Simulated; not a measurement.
# The potential step between two gates: Bi2Te2Se quintuple layer under bismuthene, AA'

Two oppositely charged gates put a neutral stack in a displacement field D. The voltage between them is D/ε₀ times an electrical distance, shorter than the real one because the stack screens.

How it was computed: unnamed code, plane waves with PAW datasets (the program's set soft_2), PBE-D3(BJ); isolated slab, charged sheets 4.5 Å from the outer atoms behind model barriers, atoms held. Voltages count from the uncharged case.

```
  run  D/ε₀ (V/nm)  step in an electron's potential, upper less lower gate (eV)
run 1        0.000                                                        0.000
run 2        0.543                                                        0.380
run 3        1.086                                                        0.758
run 4        2.171                                                        1.513
run 5        4.343                                                            ?
```

Q: Estimate the withheld value from the rows shown.

A least-squares line through the 4 rows shown has slope 0.6967 and intercept 0.0009; no row lies more than 0.001 eV off it. The size of the slope, 0.697 nm, is the electrical distance; the sheets are 2.174 nm apart, and screening reaches beyond the outer atoms. At 4.343 it gives 0.6967 × 4.343 + 0.0009 = 3.027 eV, beyond the rows fitted. Rounding and scatter of the rows alone allow about ±0.003 eV there.

The run itself gives 3.019 eV: a miss of −0.008 eV, or 0.3 % of the value. Screening stays linear to within 1 % over this range.

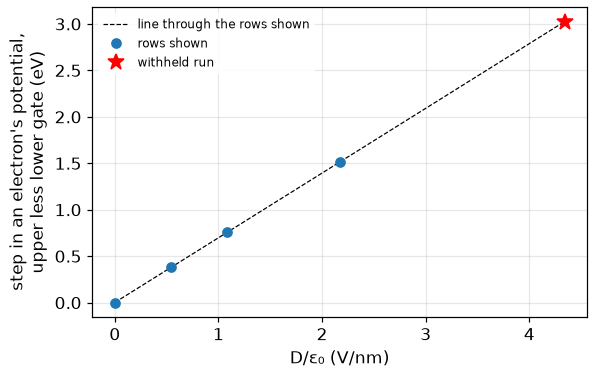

The fit and the withheld run.

**Limits.** The gates are model sheets, not atoms. Spin-orbit coupling is left out, which changes the bands of elements this heavy.

Measured cost of this study's runs, whether or not they are used above (PBE-D3(BJ), Bi4Te2Se, 7 atoms, cutoff 420 eV), all on 4 threads of Arm Neoverse V1, shared host:

| run | k-mesh | runs | wall time |
| --- | --- | --- | --- |
| cell relaxation | 12×12×1 | 1 | 5.9 min |
| SCF, bands and DOS | 42×42×1 | 3 | 10 to 11 min each |
| SCF and bands | 42×42×1 | 2 | 11 min each |

[Logs are printed without paths, hosts, clocks, repeated set-up lines and the standing remarks that a program may print on its own settings, such as how far it seeks lower states.]
